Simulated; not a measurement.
# Stack of 1T-PtSSe under Ga2Se2, shifted by a third of the diagonal in a perpendicular field, part 2 of 2

Aim: how the stack of 1T-PtSSe under Ga2Se2, shifted by a third of the diagonal screens a field along its normal, and what the field does to its bands. A positive field points along +c.

Plane-wave DFT, PBE-D3(BJ), built-in PAW.

So far. Step 2 (Relaxing the slab): The lattice constant a goes from 3.741 to 3.702 Å.

**3. Atoms held, field 0, start network**

A sawtooth potential applies the field, turning back in the middle of the vacuum. With the dipole correction the typed value is the field outside the slab. The induced dipole is small, so the SCF threshold is tight.

The cell differs from the one that the last finished run ended in (c 50.442 → 28.125 Å).

input.yaml reads:

```yaml
crystal:
  lattice:
    - [3.7021395315, 0.0, 0.0]
    - [-1.8510697657, 3.2061468826, 0.0]
    - [0.0, 0.0, 28.1253753176]
  atoms:
    - { symbol: Se, position: [0.6666666667, 0.3333333333, 0.3199957298] }
    - { symbol: Pt, position: [0.0, 0.0, 0.3665138302] }
    - { symbol: S, position: [0.3333333333, 0.6666666667, 0.408009512] }
    - { symbol: Se, position: [0.6666666667, 0.3333333333, 0.5071883087] }
    - { symbol: Ga, position: [0.3333333333, 0.6666666667, 0.5500855391] }
    - { symbol: Ga, position: [0.3333333333, 0.6666666667, 0.6369039053] }
    - { symbol: Se, position: [0.6666666667, 0.3333333333, 0.6800042702] }
kpoints:
  mp_grid: { grid: [12, 12, 1] }
  band_path:
    path: [[0, 0, 0], [0.5, 0, 0], [0.33333333, 0.33333333, 0], [0, 0, 0]]
    npoints: 16
hamiltonian:
  xc: pbe
  dispersion: d3bj
scf:
  occupations: { method: fermi_dirac, width: 0.02585 }
  convergence: { dr2_threshold: 1.0e-10 }
efield:
  axis: 3
  dipole_correction: true
  ramp_position: 0.97
  ramp_width: 0.06
  amplitude: 0
output:
  dos: { projected: true, e_range: [-6, 5] }
  write_potential: true
  write_density: true
  volumetric_format: npy
  elf: true
```

Command:

```console
$ dft run input.yaml --threads 4 --pin off --max-ram 8192MiB --backend cpu --events-out ev --progress --plain --runs-dir out
```

Numbers of over 12 decimals in the logs are rounded to 6 here.

Log:

```text
[...]
Crystal: 7 atoms, lattice volume = 333.837 Å³
Basis set: ecut = 420 eV, 6537 PW (Γ)
Bands: 59, of which v1, the nominal top of the filled ones, is band 49 counted from 1 (48 counted from 0)
Symmetry: 6 space group operations
[...]
k-points: 19 of 144 (time reversal used)
[...]
SCF iter   1: F=—  HF=-37403.796392 eV  |F-HF|=—  |Δ(HF+E_count)|=         —  Δρ=1.64e-3  dr2=4.49e-2  ethr=1.77e-3  p=-0.006 e·Å  D=-3.31e-3 V/Å  ΔV_dip=0.09 eV  dr2_dipole=8.31e-3  V_vac-E_F(+/−)=4.85/4.75 eV  ⟨swp⟩=7.5  Hψ=4480  notcnv=0  defer=4
efield: sawtooth ramp at fractional position 0.9700 (set: `efield.ramp_position`, or a place that a band, a saddle search or an elastic batch's reference lends), width 0.0600; the density the first Hamiltonian is built on has a dipole p = -0.006 e·Å; the dipole correction subtracts the counter field D = -3.31e-3 V/Å, which shifts the + side's vacuum level by +0.09 eV against the − side's; the planar-averaged density in the ramp window peaks in size at 1.5e-5 e/Å³
[...]
SCF iter   2: F=—  HF=-37403.796916 eV  |F-HF|=—  |Δ(HF+E_count)|=   5.24e-4  Δρ=1.97e-3  dr2=7.89e-2  ethr=4.58e-5  p=-0.039 e·Å  D=-2.12e-2 V/Å  ΔV_dip=0.60 eV  dr2_dipole=1.62e-2  V_vac-E_F(+/−)=5.04/4.44 eV  ⟨swp⟩=3.1  Hψ=2014  notcnv=0  defer=91
[...]
SCF iter  14: F=-37403.789809 eV  HF=-37403.789809 eV  |F-HF|=6.55e-11  |Δ(HF+E_count)|=  7.28e-12  Δρ=6.14e-8  dr2=2.91e-11  ethr=1.00e-12  p=-0.023 e·Å  D=-1.22e-2 V/Å  ΔV_dip=0.34 eV  dr2_dipole=6.81e-12  V_vac-E_F(+/−)=4.90/4.56 eV  ⟨swp⟩=1.2  Hψ=2239  notcnv=0
SCF 1 converged in 14 iterations: F = -37403.789809 eV  dr2 = 2.91e-11
[...]
NSCF: frozen V_eff on 49 k-points
efield: sawtooth ramp at fractional position 0.9700 (kept from the solve that this one continues, or follows in the run), width 0.0600; the density the first Hamiltonian is built on has a dipole p = -0.023 e·Å; the dipole correction subtracts the counter field D = -1.22e-2 V/Å, which shifts the + side's vacuum level by +0.34 eV against the − side's; the planar-averaged density in the ramp window peaks in size at 1.0e-5 e/Å³
[...]
SCF converged after 14 iterations
Free energy (F): -37403.789809 eV
[...]
Internal energy: -37403.789809 eV  (E = F + TS)
E sigma→0 (E₀):  -37403.789809 eV
Fermi energy:    1.792089 eV
Dipole field:    D = -0.012207 V/Å  (p = -0.022520 e·Å, saw-weighted, corrected)
Work function:   Φ+ = 4.9013 eV   Φ− = 4.5580 eV
Levels:          The Fermi level and band energies are counted from a zero that moves with the ramp; work functions are not
[...]
--- Band table (eV; the first three rows and the last of 19) ---
  k-point 0: bands = [... 45 lower, 0.5440, 0.6486, 0.6486, 1.1491, 3.4276, 3.6683, 3.6683, 4.2310, ... 6 higher]
  k-point 1: bands = [... 45 lower, 0.4241, 0.4658, 0.5557, 1.2837, 3.2143, 3.5563, 3.8681, 4.6783, ... 6 higher]
  k-point 2: bands = [... 45 lower, 0.3023, 0.4400, 0.4623, 1.2466, 2.5000, 3.3510, 4.3140, 4.5074, ... 6 higher]
  k-point 18: bands = [... 45 lower, -0.7694, -0.6560, -0.3129, -0.0516, 2.3159, 2.8786, 3.3548, 4.3732, ... 6 higher]
```

Wall time 64 s (4 threads of Intel Xeon at 2.50GHz (Skylake/Cascade Lake), shared host); peak memory 1.2 GiB.

The column dr2 measures how far the density is from self-consistency, as an energy; F and HF (Harris–Foulkes) agree once it is small.

Numbers from this step:

* dipole along the normal: -0.02252 e·Å
* gap along the path: 0.9454 eV
* smallest direct gap along the path: 1.218 eV
* step between the vacuum levels: 0.3433 eV
* ionisation energy, upper face: 5.377 eV
* electron affinity, upper face: 4.431 eV
* ionisation energy, lower face: 5.033 eV
* gap, the smaller of path and mesh: 0.9454 eV

Running mean over a fixed 2.8 Å (it still follows the layers) of the planar mean; the ramp of the sawtooth is left out. Table of electron's electrostatic potential energy less the Fermi level by z:

```
z (Å)  electron's electrostatic potential energy less the Fermi level (eV)
    4                                                                 4.56
    5                                                                 4.55
    6                                                                 4.51
    7                                                                 3.65
    8                                                                0.639
    9                                                                -4.80
   10                                                                -8.77
   11                                                                -7.96
   12                                                                -2.41
   13                                                               -0.147
   14                                                                -2.10
   15                                                                -4.06
   16                                                                -2.59
   17                                                                -2.19
   18                                                                -3.50
   19                                                                -3.24
   20                                                                0.435
   21                                                                 3.71
   22                                                                 4.83
   23                                                                 4.90
   24                                                                 4.90
   25                                                                 4.90
```

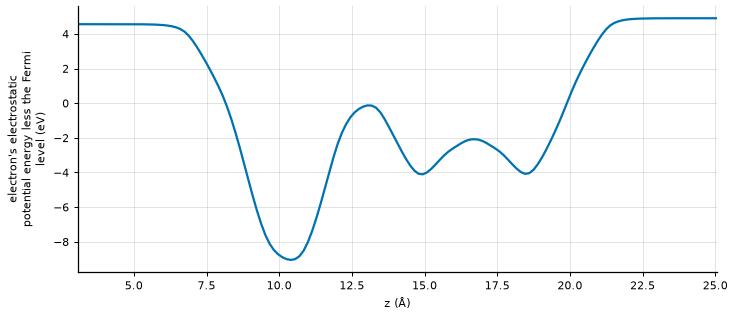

Electron's electrostatic potential energy less the Fermi level, plotted against z.

The density of states has structure finer than the step of the table below, so its rows give means over 0.5 eV, whole bins alone (the curve runs from -6 to 2.46 eV). Peaks (eV: height): -4.76: 10.7, -3.38: 15.4, -3.33: 16.9, -3.11: 13.5, -2.99: 15.0, -2.42: 13.7, -1.31: 10.4.

Table of density of states by energy, zero at the Fermi level of the run, which the smearing sets inside the gap; means over each step:

```
energy (eV)  density of states (states/eV a cell)
       -5.5                                  2.89
       -5.0                                  3.24
       -4.5                                  4.54
       -4.0                                  4.61
       -3.5                                  5.50
       -3.0                                  6.78
       -2.5                                  6.89
       -2.0                                  5.50
       -1.5                                  6.59
       -1.0                                  1.24
       -0.5                                 0.740
        0.0                                     0
        0.5                                  2.07
        1.0                                  3.53
        1.5                                  2.78
        2.0                                  3.40
```

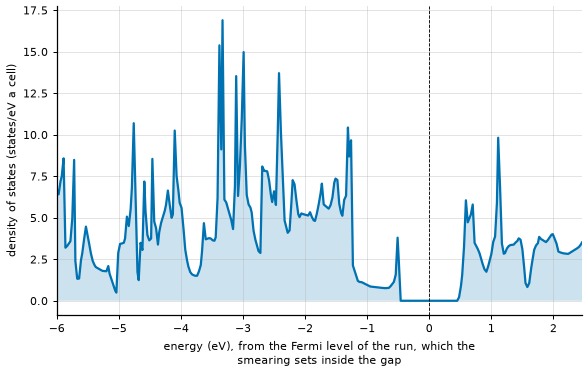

Density of states against energy.

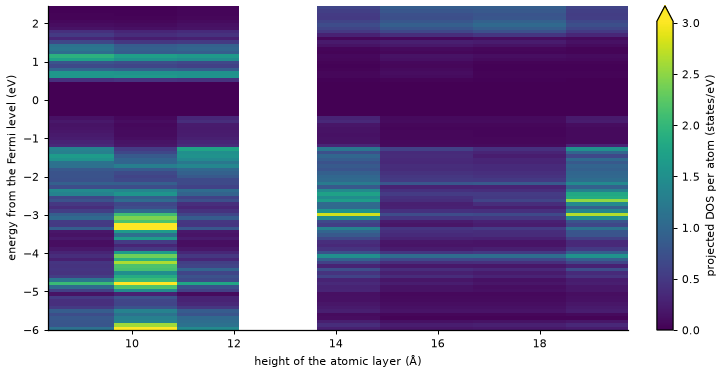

Projected DOS per atom over height of the atomic layer and energy from the Fermi level. Layers: Se Pt S Se Ga Ga Se from below.

The electronic bands at the labelled points (eV, zero at the Fermi level of the run, which the smearing sets inside the gap):

```
point  band 46  band 47  band 48  band 49  band 50  band 51  band 52  band 53
    Γ    -1.25    -1.14    -1.14    -0.64     1.64     1.88     1.88     2.44
    M    -2.67    -2.43    -2.27    -2.14     1.15     1.50     1.63     1.64
    K    -2.56    -2.45    -2.10    -1.84     0.52     1.09     1.56     2.58
    Γ    -1.25    -1.14    -1.14    -0.64     1.64     1.88     1.88     2.44
```

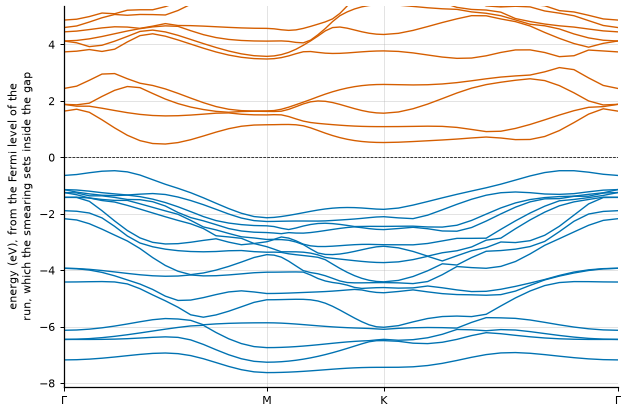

Electronic bands along the path; lines of filled and empty bands in two colours.

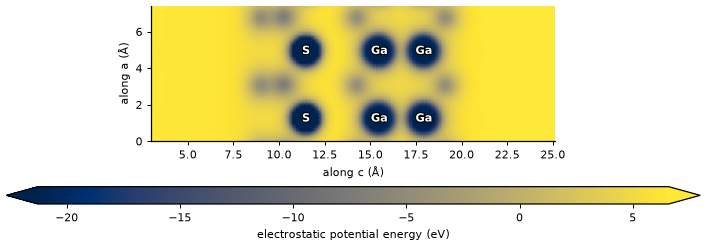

Electrostatic potential energy in the ca plane at fractional y = 0.667, with atoms of S and Ga within 0.2 Å of it. With pseudopotentials it is smooth inside the atoms' cores, unlike the true potential. The far vacuum is left out of the map.

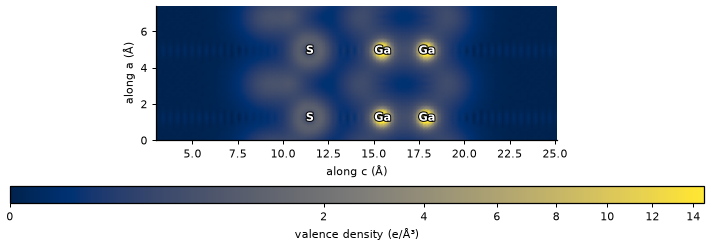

Valence density in the ca plane at fractional y = 0.667, with atoms of S and Ga within 0.2 Å of it. It is the smooth field of the valence electrons, not physical close to the nuclei. The colour scale is stretched toward low values. The far vacuum is left out of the map.

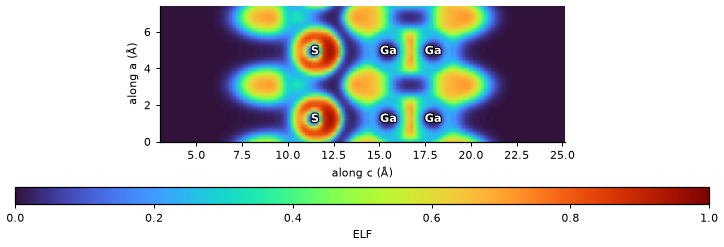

ELF in the ca plane at fractional y = 0.667, with atoms of S and Ga within 0.2 Å of it. It is the smooth field of the valence electrons, not physical close to the nuclei. The far vacuum is left out of the map.

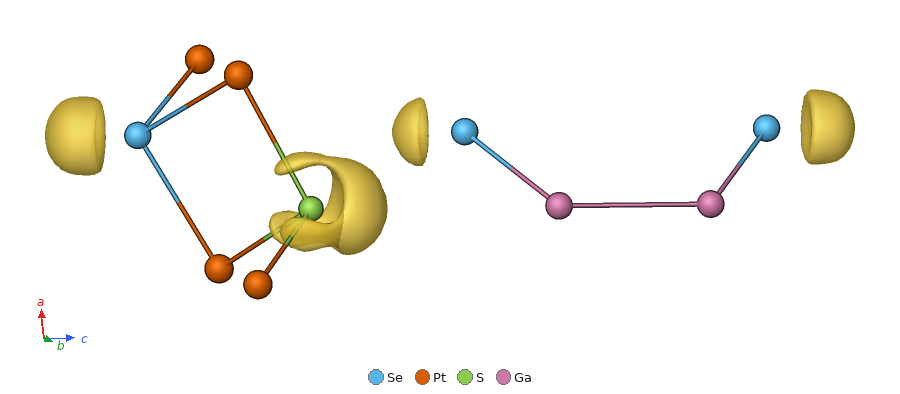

Surface of ELF = 0.85.

The gap is 0.95 eV, with the valence edge 5.38 eV and the conduction edge 4.43 eV under the upper vacuum level. Spin-orbit coupling, left out in this run, matters for the bands of elements this heavy.

**4. Single point, field 0.1 V/Å**

Edit input.yaml of step 3 so:

```diff
@@ -27,7 +27,6 @@
   dipole_correction: true
-  ramp_position: 0.97
-  ramp_width: 0.06
-  amplitude: 0
+  ramp_position: 0.9609
+  ramp_width: 0.0782
+  amplitude: 0.1
 output:
-  dos: { projected: true, e_range: [-6, 5] }
   write_potential: true
@@ -35,2 +34 @@
   volumetric_format: npy
-  elf: true
```

Log:

```text
[...]
Crystal: 7 atoms, lattice volume = 333.837 Å³
Basis set: ecut = 420 eV, 6537 PW (Γ)
Bands: 59, of which v1, the nominal top of the filled ones, is band 49 counted from 1 (48 counted from 0)
Symmetry: 6 space group operations
[...]
k-points: 19 of 144 (time reversal used)
[...]
k-point 0: bands = [... 45 lower, 0.5568, 0.6799, 0.6799, 1.1623, 3.4577, 3.6258, 3.6258, 4.2567, ... 6 higher]
  k-point 1: bands = [... 45 lower, 0.4034, 0.4704, 0.5740, 1.2869, 3.1732, 3.5138, 3.8982, 4.7048, ... 6 higher]
  k-point 2: bands = [... 45 lower, 0.2580, 0.4075, 0.4616, 1.2381, 2.4599, 3.3086, 4.3474, 4.5333, ... 6 higher]
  k-point 18: bands = [... 45 lower, -0.7520, -0.6323, -0.3481, -0.0813, 2.2713, 2.8384, 3.3826, 4.4019, ... 6 higher]
[key lines of the parts left out:]
SCF converged after 17 iterations
Free energy (F): -37403.791358 eV
Fermi energy:    1.770230 eV
Dipole field:    D = 0.029013 V/Å  (p = 0.053526 e·Å, saw-weighted, corrected)
```

Wall time 66 s (4 threads); peak memory 1.1 GiB; 4 min of CPU time.

The dipole is 0.0535 e·Å, 0.0760 e·Å from its value without field, and the gap 0.906 eV.

**5. Single point, field -0.1 V/Å**

Edit input.yaml of step 4 so:

```diff
@@ -29,3 +29,3 @@
   ramp_width: 0.0782
-  amplitude: 0.1
+  amplitude: -0.1
 output:
```

Log:

```text
[...]
Crystal: 7 atoms, lattice volume = 333.837 Å³
Basis set: ecut = 420 eV, 6537 PW (Γ)
Bands: 59, of which v1, the nominal top of the filled ones, is band 49 counted from 1 (48 counted from 0)
Symmetry: 6 space group operations
[...]
k-points: 19 of 144 (time reversal used)
[...]
k-point 0: bands = [... 45 lower, 0.5280, 0.6251, 0.6251, 1.1361, 3.3950, 3.7107, 3.7107, 4.2043, ... 6 higher]
  k-point 1: bands = [... 45 lower, 0.4497, 0.4508, 0.5580, 1.2814, 3.2550, 3.5987, 3.8358, 4.6507, ... 6 higher]
  k-point 2: bands = [... 45 lower, 0.3430, 0.4649, 0.4756, 1.2565, 2.5401, 3.3934, 4.2774, 4.4807, ... 6 higher]
  k-point 18: bands = [... 45 lower, -0.7894, -0.6830, -0.2746, -0.0209, 2.3604, 2.9187, 3.3253, 4.3429, ... 6 higher]
[key lines of the parts left out:]
SCF converged after 16 iterations
Free energy (F): -37403.795856 eV
Fermi energy:    1.814714 eV
Dipole field:    D = -0.053348 V/Å  (p = -0.098422 e·Å, saw-weighted, corrected)
```

Wall time 59 s (4 threads); peak memory 1.1 GiB; 3.7 min of CPU time.

The dipole is -0.0984 e·Å, -0.0759 e·Å from its value without field, and the gap 0.979 eV.

**6. Response, atoms held**

This step: plane-wave DFT, PBE-D3(BJ), built-in PAW; response to a field along the normal, atoms held.

The dipoles give the slope, and the difference of two potentials shows where the field is screened.

This step gave:

```yaml
equivalent_conductor_thickness_p_eps_0ae: 11.58 Å
distance_between_the_outer_atoms: 10.13 Å
```

The dipole of the cell by applied field:

```
applied field (V/Å)  dipole of the cell (e·Å)
            -0.1000                   -0.0984
             0.0000                   -0.0225
             0.1000                    0.0535
```

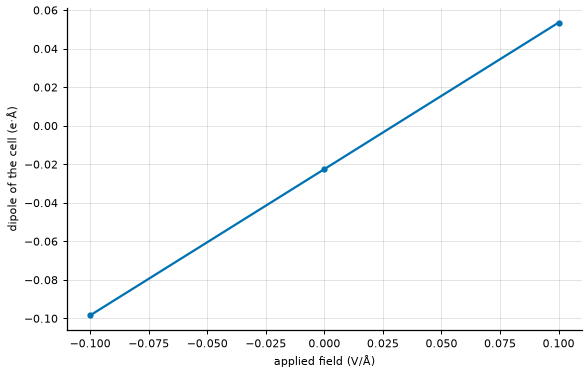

Dipole of the cell, plotted against applied field.

Local field over the applied field, running mean. From the potentials at -0.1 and 0.1 V/Å; running mean over 2.8 Å. Table of local field over applied field by z:

```
z (Å)  local field over applied field
    6                           0.950
    8                           0.459
   10                          0.0320
   12                           0.163
   14                           0.116
   16                          0.0763
   18                          0.0695
   20                           0.412
   22                           0.942
   24                           0.999
```

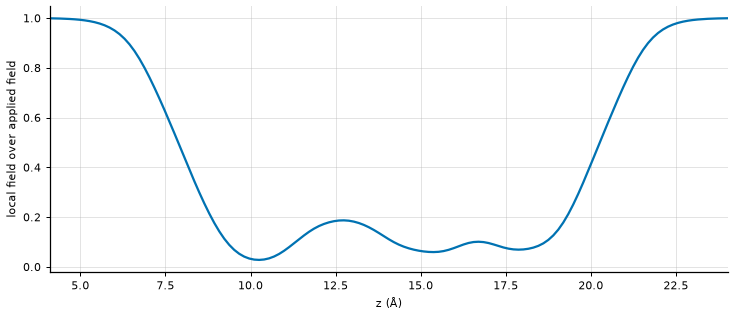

Local field over applied field against z.

The induced electron density oscillates, so the rows of the table below give means over windows of 1 Å about each position, cut where the curve ends. Its maxima inside the range that stand out by 2 % of the span (Å: e/Å³ per V/Å): 7.9: 0.00333, 10.7: -8.5e-5, 13.3: 0.00145, 16.3: 6.2e-4, 17.9: 0.00136. Its minima: 10.4: -2.3e-4, 12.2: -0.00133, 15.5: -0.00118, 17.1: -7.5e-4, 20.2: -0.00354.

Electrons, planar mean, per unit field. Table of induced electron density by z; means over each step:

```
z (Å)  induced electron density (e/Å³ per V/Å)
    5                                   3.3e-5
    6                                   2.4e-4
    7                                  0.00134
    8                                  0.00283
    9                                  0.00107
   10                                  -5.4e-5
   11                                  -4.0e-4
   12                                 -0.00109
   13                                   5.9e-4
   14                                   9.1e-4
   15                                  -3.6e-4
   16                                  -4.4e-5
   17                                  -3.3e-4
   18                                   8.0e-4
   19                                  -7.4e-4
   20                                 -0.00289
   21                                 -0.00159
   22                                  -2.8e-4
   23                                  -3.5e-5
   24                                  -5.7e-6
```

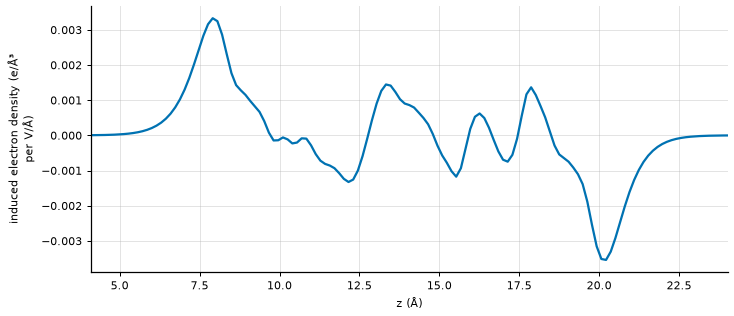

Induced electron density, plotted against z.

The smaller of the gaps on the path and on the k-mesh, counted as 0 under 0.03 eV. Table of gap by applied field:

```
applied field (V/Å)  gap (eV)
            -0.1000     0.979
             0.0000     0.945
             0.1000     0.906
```

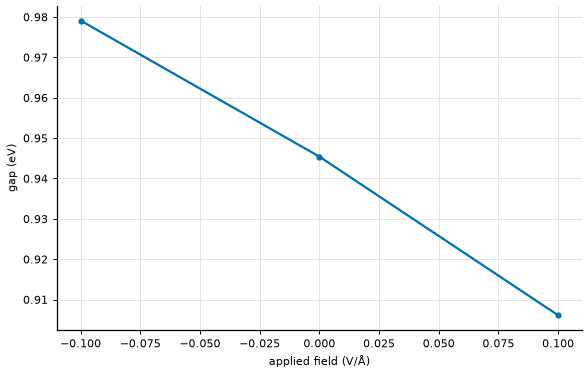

Gap, plotted against applied field.

By hand: between -0.1 and 0.1 V/Å the dipole changes by 0.1519 e·Å, a slope of 0.7597 e·Å²/V. A perfect conductor of thickness t has p = ε₀AEt, so t = 180.95 × 0.7597 / 11.870 = 11.58 Å (e/ε₀ = 180.95 V·Å, A in Å²).

The induced dipole is that of a conductor 11.58 Å thick.

**7. What came out**

```yaml
gap_without_field: 0.945 eV
ionisation_energy_upper_face: 5.38 eV
electron_affinity_upper_face: 4.43 eV
step_between_the_vacuum_levels: 0.343 eV
equivalent_conductor_thickness_atoms_held: 11.6 Å
```

What this shows: The induced dipole equals that of a perfect conductor 11.58 Å thick, while the outer atoms lie 10.13 Å apart; an out-of-plane ε follows only once a thickness t is chosen, by 1 − 1/ε = 11.58 Å / t. The two faces differ: the vacuum level above lies 0.34 eV higher than the one below. The gap goes from 0.95 eV to 0.98 eV at -0.1 V/Å. Semilocal functionals give gaps that are too small, and excitons are not included. Spin-orbit coupling is left out, which matters for the bands of elements this heavy.

[Logs are printed without paths, hosts, clocks, repeated set-up lines and the standing remarks that a program may print on its own settings, such as how far it seeks lower states.]

[Hosts, paths, dates, database ids (printed as entryN), source tags and the programs' standing remarks are cut or masked in the printed files.]

[Maps of the electrostatic potential energy from the program leave out the sawtooth potential of an applied field or a dipole correction, so their vacuum need not be flat; planar profiles and work functions include it.]
